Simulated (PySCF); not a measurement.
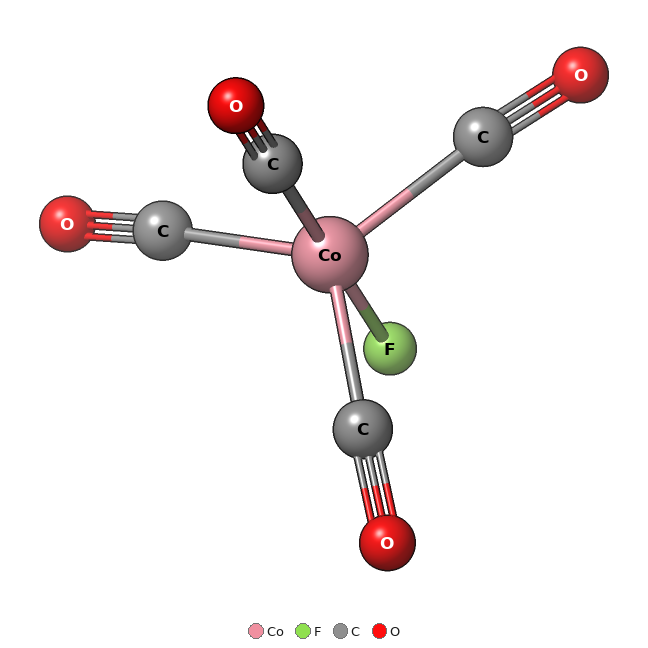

The species is neutral and a spin singlet. The geometry was computed by an optimisation with PBE0-D3(BJ)/def2-SVP. No frequency run is at hand to confirm it as a minimum. Level of theory: B3LYP/def2-SVPD, gas phase (PySCF 2.14.0). Excitations: vertical, linear response.

Predict the main results.

The species is C₄CoFO₄ (`[O+]#[C-]->[Co]([F])(<-[C-]#[O+])(<-[C-]#[O+])<-[C-]#[O+]`).
- dipole moment: 3.33 D
- HOMO energy (Kohn–Sham orbital): −7.60 eV
- LUMO energy (Kohn–Sham orbital): −2.64 eV
- HOMO–LUMO gap: 4.97 eV
- mean static polarisability: 87.6 bohr³
- lowest vertical singlet excitation: 2.67 eV
- its oscillator strength: 0.001
- brightest of the 15 lowest singlets: 4.88 eV
- its oscillator strength: 0.05

The TDDFT B3LYP/def2-SVPD run behind this (10 atoms in its input) took 93 s on one thread of Arm Neoverse V1, with a peak memory of 1.1 GiB. The host was shared with other jobs.
